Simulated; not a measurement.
# Cs2Ti: one candidate structure, part 2 of 3

Where does Cs2Ti go from the start given, YCd2 type (P-3m1, No. 164)?

DFT PBE, scalar-relativistic, plane waves, PAW.

## Step 3: Coarse relaxation (candidate A)

File input.yaml:

```yaml
crystal:
  lattice:
    - [5.4841268954, 0.0, 0.0]
    - [-2.7420634477, 4.749393209, 0.0]
    - [0.0, 0.0, 3.9327983378]
  atoms:
    - { symbol: Cs, position: [0.3333333333, 0.6666666667, 0.4783] }
    - { symbol: Cs, position: [0.6666666667, 0.3333333333, 0.5217] }
    - { symbol: Ti, position: [0.0, 0.0, 0.0] }
basis:
  ecutwfc: 420
kpoints:
  mp_grid: { grid: [6, 6, 4] }
hamiltonian:
  xc: pbe
scf:
  occupations: { method: gaussian, width: 0.1 }
  lower_state_search: "off"
output:
  forces: true
  stress: true
  eigenvalues: true
relax:
  adjacent_minimum: "off"
  f_tol: 0.04
  max_steps: 70
  cell: { stress_tol: 0.4 }
```

Run with:

```console
$ dft run input.yaml --threads 1 --pin off --max-ram 2560MiB --backend cpu --events-out ev --progress --plain --runs-dir out
```

The log of the run:

```text
Warning: RAYON_NUM_THREADS=1 ignored (pool sized by the plan → 1); use --threads N
Engine: dft, aarch64-unknown-linux-gnu
Pseudopotentials: kind: paw
Pseudopotential: Cs, paw, valence charge 9, recommended cutoff 420 eV (normal), Cs.paw
Pseudopotential: Ti, paw, valence charge 12, recommended cutoff 420 eV (normal), Ti.paw
Functional definition: PBE
  parameter kappa = 0.804
  parameter beta = 0.06672455060314922
  exchange = pbe_x(kappa = kappa, mu = beta*pi^2/3)
  correlation = pbe_c(beta = beta)
Crystal: 3 atoms, lattice volume = 102.435 Å³
Basis set: ecut = 420 eV, 2023 PW (Γ), exchange–correlation on 80×80×54 points (8 copies of the dense FFT grid, shifted against one another)
Bands: 19, of which v1, the nominal top of the filled ones, is band 15 counted from 1 (14 counted from 0)
Symmetry: 12 space group operations
Space group: P-3m1 (ITA 164), of the structure as read, at distance tolerance 4.7e-5 Å
k-points: 24 of 144
Non-local potential: Cs, projectors of the file, l = 0: 3, l = 1: 2, l = 2: 2, l = 3: 2
Non-local potential: Ti, projectors of the file, l = 0: 3, l = 1: 2, l = 2: 3, l = 3: 1
PAW form: soft (Blöchl's): semilocal exchange-correlation on the pseudo side does not see the compensation charge
PAW one-centre angular grid: Cs, 194 points (default); XC on 64 Gauss nodes
PAW one-centre angular grid: Ti, 590 points (default); XC on 64 Gauss nodes
Initial density: superposition of atomic densities (neutral atoms: chi_scale 0, normalization atom), corrected by the library's trained network
Initial wavefunctions: pseudopotential atomic-orbital guess
Functional: x = pbe(κ = 0.804, μ = 0.2195149727645171), c = pbe(β = 0.06672455060314922)
SCF iter   1: F=—  HF=-13835.820031 eV  |F-HF|=—  |Δ(HF+E_count)|=         —  Δρ=1.57e-2  dr2=6.33e-1  ethr=1.77e-3  ⟨swp⟩=6.3  Hψ=2475  notcnv=0
preconditioner: auto → Kerker (q_TF=auto, 2.223 Å⁻¹)  [metal: Δε(μ)=0.022 eV  Ē_g=7.537 eV  σ=0.100 eV  W_gap=0.12  n_scr=20 (ndim 8)  ℏωp=15.6 eV  f_vac=0.000  D(μ)=9.52/eV (n_scr^D=124)]
SCF iter   2: F=—  HF=-13835.765510 eV  |F-HF|=—  |Δ(HF+E_count)|=   5.45e-2  Δρ=5.64e-3  dr2=1.05e-1  ethr=1.77e-3  ⟨swp⟩=1.8  Hψ=690  notcnv=0
SCF iter   3: F=—  HF=-13835.750850 eV  |F-HF|=—  |Δ(HF+E_count)|=   1.47e-2  Δρ=1.99e-3  dr2=7.19e-3  ethr=3.49e-4  ⟨swp⟩=2.0  Hψ=543  notcnv=0
SCF iter   4: F=—  HF=-13835.749889 eV  |F-HF|=—  |Δ(HF+E_count)|=   9.61e-4  Δρ=1.54e-3  dr2=1.32e-3  ethr=2.40e-5  ⟨swp⟩=2.7  Hψ=818  notcnv=0
SCF iter   5: F=—  HF=-13835.749594 eV  |F-HF|=—  |Δ(HF+E_count)|=   2.95e-4  Δρ=4.42e-4  dr2=1.48e-4  ethr=4.40e-6  ⟨swp⟩=2.0  Hψ=792  notcnv=0
SCF iter   6: F=—  HF=-13835.749617 eV  |F-HF|=—  |Δ(HF+E_count)|=   2.27e-5  Δρ=9.05e-5  dr2=7.07e-6  ethr=4.94e-7  ⟨swp⟩=1.9  Hψ=583  notcnv=0
SCF iter   7: F=—  HF=-13835.749619 eV  |F-HF|=—  |Δ(HF+E_count)|=   2.61e-6  Δρ=1.85e-5  dr2=3.83e-7  ethr=2.36e-8  ⟨swp⟩=2.8  Hψ=812  notcnv=0
SCF iter   8: F=-13835.749619 eV  HF=-13835.749619 eV  |F-HF|=3.84e-9  |Δ(HF+E_count)|=   1.09e-7  Δρ=4.44e-6  dr2=1.91e-8  ethr=3.33e-10  ⟨swp⟩=5.0  Hψ=1867  notcnv=0
SCF 1 converged in 8 iterations: F = -13835.749619 eV  dr2 = 1.91e-8
relax step   1: F+E_penalty+E_count = -13835.74961937 eV  Δ(F+E_penalty+E_count) = +0.000e0 eV  max|allowed force component| = 1.357e-1 eV/Å  Δτ_max = 0.0000 Å  P = +7.223 GPa  Ω = 102.435 Å³  (8 SCF iters, dr2 threshold 1.00e-7 eV, accepted)
Crystal: 3 atoms, lattice volume = 112.426 Å³
Basis set: ecut = 420 eV, 2221 PW (Γ), exchange–correlation on 80×80×54 points (8 copies of the dense FFT grid, shifted against one another)
Initial density: handed on by an earlier stage of this run
Initial wavefunctions: those handed on with the density
iter 1 solved again at ethr=3.69e-4 eV; its pass at ethr=3.10e-3 eV (dr2=1.11e-1 eV) is discarded
SCF iter   1: F=—  HF=-13836.294036 eV  |F-HF|=—  |Δ(HF+E_count)|=         —  Δρ=7.65e-3  dr2=1.12e-1  ethr=3.69e-4  ⟨swp⟩=1.3  Hψ=3068  notcnv=0
preconditioner: auto → Kerker (q_TF=auto, 2.189 Å⁻¹)  [metal: Δε(μ)=0.016 eV  Ē_g=7.264 eV  σ=0.100 eV  W_gap=0.09  n_scr=26 (ndim 8)  ℏωp=14.9 eV  f_vac=0.000  D(μ)=14.05/eV (n_scr^D=202)]
SCF iter   2: F=—  HF=-13836.284955 eV  |F-HF|=—  |Δ(HF+E_count)|=   9.08e-3  Δρ=2.62e-3  dr2=9.45e-3  ethr=3.69e-4  ⟨swp⟩=2.0  Hψ=551  notcnv=0
SCF iter   3: F=—  HF=-13836.284506 eV  |F-HF|=—  |Δ(HF+E_count)|=   4.49e-4  Δρ=1.55e-3  dr2=1.64e-3  ethr=3.15e-5  ⟨swp⟩=1.9  Hψ=503  notcnv=0
SCF iter   4: F=—  HF=-13836.284461 eV  |F-HF|=—  |Δ(HF+E_count)|=   4.49e-5  Δρ=7.91e-4  dr2=4.12e-4  ethr=5.48e-6  ⟨swp⟩=1.7  Hψ=558  notcnv=0
SCF iter   5: F=—  HF=-13836.284533 eV  |F-HF|=—  |Δ(HF+E_count)|=   7.21e-5  Δρ=2.14e-4  dr2=4.09e-5  ethr=1.37e-6  ⟨swp⟩=2.8  Hψ=795  notcnv=0
SCF iter   6: F=—  HF=-13836.284533 eV  |F-HF|=—  |Δ(HF+E_count)|=   1.17e-7  Δρ=3.54e-5  dr2=2.49e-6  ethr=1.36e-7  ⟨swp⟩=2.2  Hψ=584  notcnv=0
SCF iter   7: F=-13836.284533 eV  HF=-13836.284533 eV  |F-HF|=5.42e-8  |Δ(HF+E_count)|=   1.46e-8  Δρ=1.13e-5  dr2=2.21e-7  ethr=1.00e-9  ⟨swp⟩=6.5  Hψ=2203  notcnv=0
SCF 2 converged in 7 iterations: F = -13836.284533 eV  dr2 = 2.21e-7
relax step   2: F+E_penalty+E_count = -13836.28453319 eV  Δ(F+E_penalty+E_count) = -5.349e-1 eV  max|allowed force component| = 1.252e-1 eV/Å  Δτ_max = 0.0212 Å  P = +4.183 GPa  Ω = 112.426 Å³  energy of the carried Pulay correction = -1.433e-4 eV  (7 SCF iters, dr2 threshold 3.00e-7 eV, accepted)
Crystal: 3 atoms, lattice volume = 122.109 Å³
Basis set: ecut = 420 eV, 2347 PW (Γ), exchange–correlation on 80×80×54 points (8 copies of the dense FFT grid, shifted against one another)
iter 1 solved again at ethr=1.86e-4 eV; its pass at ethr=3.10e-3 eV (dr2=5.57e-2 eV) is discarded
SCF iter   1: F=—  HF=-13836.634154 eV  |F-HF|=—  |Δ(HF+E_count)|=         —  Δρ=6.02e-3  dr2=5.71e-2  ethr=1.86e-4  ⟨swp⟩=1.3  Hψ=3072  notcnv=0
preconditioner: auto → Kerker (q_TF=auto, 2.159 Å⁻¹)  [metal: Δε(μ)=0.006 eV  Ē_g=7.280 eV  σ=0.100 eV  W_gap=0.03  n_scr=26 (ndim 8)  ℏωp=14.3 eV  f_vac=0.000  D(μ)=15.36/eV (n_scr^D=226)]
SCF iter   2: F=—  HF=-13836.631002 eV  |F-HF|=—  |Δ(HF+E_count)|=   3.15e-3  Δρ=2.92e-3  dr2=7.00e-3  ethr=1.86e-4  ⟨swp⟩=1.8  Hψ=489  notcnv=0
SCF iter   3: F=—  HF=-13836.631708 eV  |F-HF|=—  |Δ(HF+E_count)|=   7.05e-4  Δρ=2.39e-3  dr2=3.82e-3  ethr=2.33e-5  ⟨swp⟩=1.8  Hψ=573  notcnv=0
SCF iter   4: F=—  HF=-13836.631580 eV  |F-HF|=—  |Δ(HF+E_count)|=   1.27e-4  Δρ=9.97e-4  dr2=8.30e-4  ethr=1.27e-5  ⟨swp⟩=1.5  Hψ=473  notcnv=0
SCF iter   5: F=—  HF=-13836.631762 eV  |F-HF|=—  |Δ(HF+E_count)|=   1.82e-4  Δρ=2.44e-4  dr2=7.67e-5  ethr=2.77e-6  ⟨swp⟩=2.0  Hψ=568  notcnv=0
SCF iter   6: F=—  HF=-13836.631759 eV  |F-HF|=—  |Δ(HF+E_count)|=   3.92e-6  Δρ=4.35e-5  dr2=4.84e-6  ethr=2.56e-7  ⟨swp⟩=2.5  Hψ=679  notcnv=0
SCF iter   7: F=—  HF=-13836.631759 eV  |F-HF|=—  |Δ(HF+E_count)|=   5.43e-8  Δρ=1.41e-5  dr2=3.50e-7  ethr=1.61e-8  ⟨swp⟩=2.5  Hψ=803  notcnv=0
SCF iter   8: F=-13836.631759 eV  HF=-13836.631759 eV  |F-HF|=1.83e-8  |Δ(HF+E_count)|=   4.95e-8  Δρ=4.33e-6  dr2=3.49e-8  ethr=1.00e-9  ⟨swp⟩=5.0  Hψ=1820  notcnv=0
SCF 3 converged in 8 iterations: F = -13836.631759 eV  dr2 = 3.49e-8
relax step   3: F+E_penalty+E_count = -13836.63175859 eV  Δ(F+E_penalty+E_count) = -3.472e-1 eV  max|allowed force component| = 1.264e-1 eV/Å  Δτ_max = 0.0457 Å  P = +2.368 GPa  Ω = 122.109 Å³  energy of the carried Pulay correction = -2.701e-4 eV  (8 SCF iters, dr2 threshold 3.00e-7 eV, accepted)
[... from here on, the SCF cycles and remarks between the steps are left out ...]
relax step   4: F+E_penalty+E_count = -13836.86551478 eV  Δ(F+E_penalty+E_count) = -2.338e-1 eV  max|allowed force component| = 1.101e-1 eV/Å  Δτ_max = 0.0749 Å  P = +1.115 GPa  Ω = 130.665 Å³  energy of the carried Pulay correction = -3.735e-4 eV  (7 SCF iters, dr2 threshold 3.00e-7 eV, accepted)
relax step   5: F+E_penalty+E_count = -13836.99145206 eV  Δ(F+E_penalty+E_count) = -1.259e-1 eV  max|allowed force component| = 8.096e-2 eV/Å  Δτ_max = 0.1141 Å  P = +0.065 GPa  Ω = 136.989 Å³  energy of the carried Pulay correction = -4.453e-4 eV  (7 SCF iters, dr2 threshold 3.00e-7 eV, accepted)
relax step   6: F+E_penalty+E_count = -13837.01335980 eV  Δ(F+E_penalty+E_count) = -2.191e-2 eV  max|allowed force component| = 7.180e-2 eV/Å  Δτ_max = 0.1232 Å  P = -0.221 GPa  Ω = 137.511 Å³  energy of the carried Pulay correction = -4.510e-4 eV  (7 SCF iters, dr2 threshold 3.00e-7 eV, accepted)
relax step   7: F+E_penalty+E_count = -13837.03204302 eV  Δ(F+E_penalty+E_count) = -1.868e-2 eV  max|allowed force component| = 2.873e-2 eV/Å  Δτ_max = 0.1874 Å  P = -0.226 GPa  Ω = 136.569 Å³  energy of the carried Pulay correction = -4.406e-4 eV  (7 SCF iters, dr2 threshold 3.00e-7 eV, accepted)
relax step   8: F+E_penalty+E_count = -13837.03884735 eV  Δ(F+E_penalty+E_count) = -6.804e-3 eV  max|allowed force component| = 1.669e-2 eV/Å  Δτ_max = 0.0518 Å  P = +0.257 GPa  Ω = 132.926 Å³  energy of the carried Pulay correction = -3.996e-4 eV  (7 SCF iters, dr2 threshold 3.00e-7 eV, accepted)
relax step   9: F+E_penalty+E_count = -13837.04055007 eV  Δ(F+E_penalty+E_count) = -1.703e-3 eV  max|allowed force component| = 1.547e-2 eV/Å  Δτ_max = 0.0743 Å  P = -0.033 GPa  Ω = 135.411 Å³  energy of the carried Pulay correction = -4.277e-4 eV  (8 SCF iters, accepted)
relax step  10: F+E_penalty+E_count = -13837.04115552 eV  Δ(F+E_penalty+E_count) = -6.055e-4 eV  max|allowed force component| = 3.878e-4 eV/Å  Δτ_max = 0.0418 Å  P = -0.010 GPa  Ω = 135.321 Å³  energy of the carried Pulay correction = -4.267e-4 eV  (7 SCF iters, accepted)
relax step  11: F+E_penalty+E_count = -13837.10179851 eV  Δ(F+E_penalty+E_count) = -6.064e-2 eV  max|allowed force component| = 3.590e-4 eV/Å  Δτ_max = 0.0000 Å  P = +0.672 GPa  Ω = 135.321 Å³  stress off target by 9.42e-1 GPa  SCF on the basis re-selected at this cell (its energy is not comparable with the rows above)  (8 SCF iters)
relax step  12: F+E_penalty+E_count = -13837.12728196 eV  Δ(F+E_penalty+E_count) = -2.548e-2 eV  max|allowed force component| = 1.186e-3 eV/Å  Δτ_max = 0.0252 Å  P = +0.268 GPa  Ω = 141.934 Å³  energy of the carried Pulay correction = -1.387e-4 eV  (6 SCF iters, dr2 threshold 3.00e-7 eV, accepted)
relax step  13: F+E_penalty+E_count = -13837.13287082 eV  Δ(F+E_penalty+E_count) = -5.589e-3 eV  max|allowed force component| = 2.002e-5 eV/Å  Δτ_max = 0.0129 Å  P = +0.027 GPa  Ω = 146.597 Å³  energy of the carried Pulay correction = -2.801e-4 eV  (8 SCF iters, accepted)
Basis set: ecut = 420 eV, 2869 PW (Γ), exchange–correlation on 96×96×50 points (8 copies of the dense FFT grid, shifted against one another)
iter 1 solved again at ethr=1.06e-5 eV; its pass at ethr=3.10e-3 eV (dr2=3.18e-3 eV) is discarded
SCF iter   1: F=—  HF=-13837.132517 eV  |F-HF|=—  |Δ(HF+E_count)|=         —  Δρ=1.42e-4  dr2=1.55e-6  ethr=1.06e-5  ⟨swp⟩=2.7  Hψ=3251  notcnv=0
eigensolver tolerance schedule: the retry pair's looser diagonalisation over-reported the residual by 2050.93 of it (diagonalisation noise at an unbounded share of the residual, at the tolerance the schedule requests for it); recorded, not acted on — ethr = c·dr2/N_el stays at c = 1.0e-1
preconditioner: auto → Kerker (q_TF=auto, 2.094 Å⁻¹)  [metal: Δε(μ)=0.002 eV  Ē_g=7.426 eV  σ=0.100 eV  W_gap=0.01  n_scr=26 (ndim 8)  ℏωp=13.0 eV  f_vac=0.000  D(μ)=11.92/eV (n_scr^D=142)]
SCF iter   2: F=—  HF=-13837.132905 eV  |F-HF|=—  |Δ(HF+E_count)|=   3.87e-4  Δρ=7.19e-5  dr2=4.34e-7  ethr=5.16e-9  ⟨swp⟩=2.8  Hψ=891  notcnv=0
SCF iter   3: F=—  HF=-13837.133017 eV  |F-HF|=—  |Δ(HF+E_count)|=   1.12e-4  Δρ=2.09e-5  dr2=9.12e-8  ethr=1.45e-9  ⟨swp⟩=1.3  Hψ=464  notcnv=0
iter 4 did not close the SCF: its close was put off for the readings that it lacked (scf_convergence_deferred on its scf_iter line)
SCF iter   4: F=-13837.133027 eV  HF=-13837.133027 eV  |F-HF|=9.00e-10  |Δ(HF+E_count)|=   1.00e-5  Δρ=5.48e-7  dr2=1.21e-9  ethr=3.04e-10  ⟨swp⟩=2.0  Hψ=500  notcnv=0
iter 5 did not close the SCF: its close was put off for the readings that it lacked (scf_convergence_deferred on its scf_iter line)
SCF iter   5: F=-13837.133027 eV  HF=-13837.133027 eV  |F-HF|=1.11e-10  |Δ(HF+E_count)|=  1.31e-10  Δρ=2.61e-7  dr2=1.46e-10  ethr=4.03e-12  ⟨swp⟩=2.0  Hψ=551  notcnv=0
SCF iter   6: F=-13837.133027 eV  HF=-13837.133027 eV  |F-HF|=4.73e-11  |Δ(HF+E_count)|=  1.09e-11  Δρ=2.02e-7  dr2=6.18e-11  ethr=1.00e-12  ⟨swp⟩=2.0  Hψ=1365  notcnv=0
SCF 14 converged in 6 iterations: F = -13837.133027 eV  dr2 = 6.18e-11
relax step  14: F+E_penalty+E_count = -13837.13302716 eV  Δ(F+E_penalty+E_count) = -1.563e-4 eV  max|allowed force component| = 1.012e-5 eV/Å  Δτ_max = 0.0000 Å  P = +0.026 GPa  Ω = 146.597 Å³  stress off target by 3.62e-2 GPa  SCF on the basis re-selected at this cell (its energy is not comparable with the rows above)  (6 SCF iters)
basis re-selected at this cell: Δ(F+E_penalty+E_count) = -1.563e-4 eV, ΔP = -0.000 GPa vs the last step (what re-selecting the basis moved, of the pressure what is left beyond the Pulay correction that the steps carried, after the strain that the cell walked since its last selection, with what the two solves' SCF thresholds leave and, on support functions, any second-order correction that the steps lacked; it is no measure of the basis error at this ecutwfc). The dense FFT grid was sized anew with the basis: this SCF ran on 48×48×25 points, the steps before it on 45×45×25, so part of this shift can come from that change (see relax.cell in the input reference). This SCF's stress stands 3.62e-2 GPa from its target on what of the cell is left free (relax.cell.stress_tol is 4.00e-1 GPa) and its largest allowed force component is 1.01e-5 eV/Å (relax.f_tol is 4.00e-2 eV/Å): within both
SCF converged after 6 iterations
Free energy (F): -13837.133027 eV
Harris-Foulkes:  -13837.133027 eV  (|F-HF|=4.73e-11)
Internal energy: -13837.073429 eV  (E = F + TS)
E sigma→0 (E₀):  -13837.103228 eV
Entropy (-TS):   -0.059598 eV (-19.866 meV/atom)
Fermi energy:    6.022901 eV
--- Per-component energies (eV) ---
  E_band       = -357.027913
  E_kinetic    = 551.940394
  E_local      = -1846.700651  (includes V_loc(G=0)·N_el)
  E_nonlocal   = 72.982936
  E_hartree    = 723.763077
  E_xc         = -441.563654
  E_vxc        = -368.912428  (∫ρ·V_xc dr)
  E_paw        = -11182.173414  (= ΣΔE_a)
  E_vpaw       = -213.864665  (= ΣTr[D̂ρ^β])
  E_aug_tail   = 0.000122  (compensation charges beyond the density's cutoff)
  E_ewald      = -1715.322238
  E_smearing   = -0.059598  (= −TS)
  E_closure    = 0.000000  (closes the sum)
  Σ components = -13837.133027   (vs F -13837.133027, Δ=0.00e0)
--- Forces (eV/Å), atoms counted from 1 ---
  atom   1  Cs     0.00000000     0.00000000     0.00001012
  atom   2  Cs    -0.00000000    -0.00000000    -0.00001012
  atom   3  Ti     0.00000000    -0.00000000     0.00000000
  max |Σ_I F_I| component: 4.63e-18 eV/Å
--- Stress (GPa, compression-positive) ---
        0.036165       0.000000      -0.000000
       -0.000000       0.036165       0.000000
       -0.000000       0.000000       0.006771
  P = ⅓ Tr σ = 0.0264 GPa (0.264 kbar)
--- Band table (eV; the first three rows and the last of 24) ---
  k-point 0: bands = ["-51.6137", "-27.9248", "-27.9248", "-27.7429", "-17.4307", "-17.3032", "-4.5190", "-4.5190", "-3.9213", "-3.9213", "-3.2990", "-3.2015", "3.1009", "5.7987", "6.2093", "6.2093", "6.4017", "6.4017", "6.8624"]
  k-point 1: bands = ["-51.6127", "-27.9234", "-27.9234", "-27.7592", "-17.2961", "-17.1925", "-4.3917", "-4.3100", "-4.3100", "-4.2724", "-3.8280", "-3.8280", "3.9727", "5.9182", "5.9182", "6.2392", "6.2392", "6.2524", "7.2048"]
  k-point 2: bands = ["-51.6117", "-27.9219", "-27.9219", "-27.7755", "-17.1476", "-17.0821", "-5.2680", "-5.1489", "-4.0490", "-4.0490", "-3.7667", "-3.7667", "5.5954", "5.5954", "5.7041", "6.1366", "6.1690", "6.1690", "6.9939"]
  k-point 23: bands = ["-51.6117", "-27.9219", "-27.9219", "-27.7755", "-17.1148", "-17.1148", "-5.2369", "-5.2369", "-4.1015", "-3.8707", "-3.8707", "-3.7271", "5.3545", "5.7205", "5.7205", "6.3137", "6.3137", "6.4790", "6.8397"]
--- Relaxed structure (12 steps of the walk, 12 accepted, 2 SCFs on fresh bases) ---
  F+E_penalty+E_count = -13837.13302716 eV   max|allowed force component| = 1.012e-5 eV/Å   (the final SCF, on the basis selected at the relaxed cell)
  cell:  # Å, volume = 146.5966 Å³
    - [6.827819286340927, 1.5048999295806317e-34, 6.830704277229009e-17]
    - [-3.4139096431704634, 5.9130649544205784, -3.415352138614506e-17]
    - [4.8984611297023824e-17, -1.1871196381738717e-32, 3.6310256732990993]
  atoms:
    - { symbol: Cs, position: [0.3333333333333333, 0.6666666666666666, 0.32247754684551505] }
    - { symbol: Cs, position: [0.6666666666666666, 0.3333333333333333, 0.6775224531544847] }
    - { symbol: Ti, position: [-4.345162298251973e-34, -9.630880023272947e-35, 5.881218501352426e-19] }
```

It took 99 s on 1 thread of Arm Neoverse N1, shared host; peak memory 0.41 GiB.

Step by step:

| step | E - E(step 1) (eV/cell) | largest force component (eV/Å) | pressure (GPa) | volume (Å³) |
| --- | --- | --- | --- | --- |
| 1 | 0.0000 | 0.1357 | 7.22 | 102.43 |
| 2 | -0.5349 | 0.1252 | 4.18 | 112.43 |
| 3 | -0.8821 | 0.1264 | 2.37 | 122.11 |
| 4 | -1.1159 | 0.1101 | 1.12 | 130.67 |
| 5 | -1.2418 | 0.0810 | 0.07 | 136.99 |
| 6 | -1.2637 | 0.0718 | -0.22 | 137.51 |
| 7 | -1.2824 | 0.0287 | -0.23 | 136.57 |
| 8 | -1.2892 | 0.0167 | 0.26 | 132.93 |
| 9 | -1.2909 | 0.0155 | -0.03 | 135.41 |
| 10 | -1.2915 | 0.0004 | -0.01 | 135.32 |
| 11 | -1.3522 | 0.0004 | 0.67 | 135.32 |
| 12 | -1.3777 | 0.0012 | 0.27 | 141.93 |
| 13 | -1.3833 | 0.0000 | 0.03 | 146.60 |
| 14 | -1.3834 | 0.0000 | 0.03 | 146.60 |

Step 1 is the start. Steps 11, 14 each repeat the geometry before them on a plane-wave basis chosen anew, so the energy can jump there without any move.

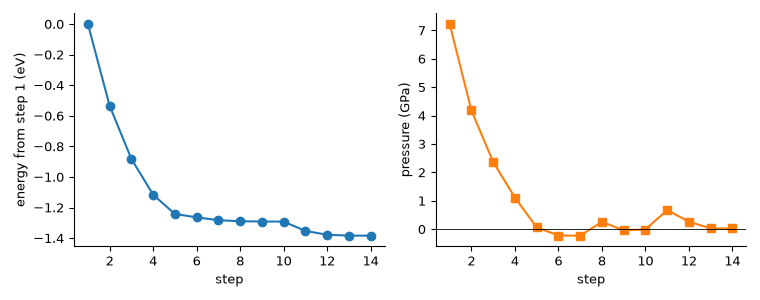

Energy and pressure along the relaxation.

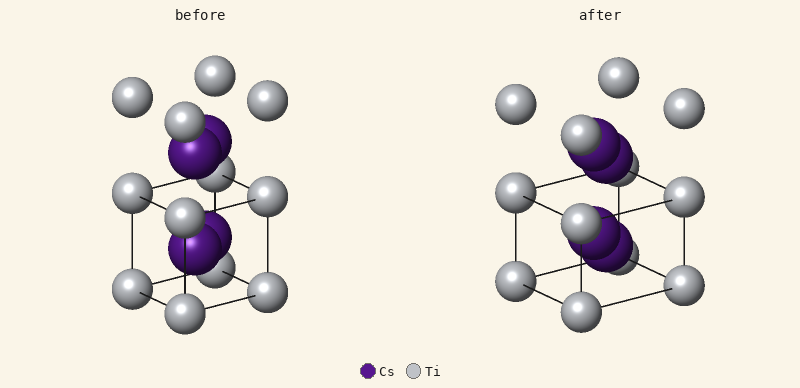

The structure before (left) and after (right) the relaxation, drawn at the same scale.

|  | before | after | change |
| --- | --- | --- | --- |
| a (Å) | 5.484 | 6.828 | +24.5 % |
| b (Å) | 5.484 | 6.828 | +24.5 % |
| c (Å) | 3.933 | 3.631 | -7.7 % |
| volume (Å³/atom) | 34.14 | 48.87 | +43.1 % |
| shortest distance (Å) | 3.171 | 3.631 | +14.5 % |
| space group (0.01 Å) | P-3m1 | P-3m1 | same |

The run keeps the 12 symmetry operations of the start, so it could not have lowered the symmetry.

(Continued in part 3 of 3.)
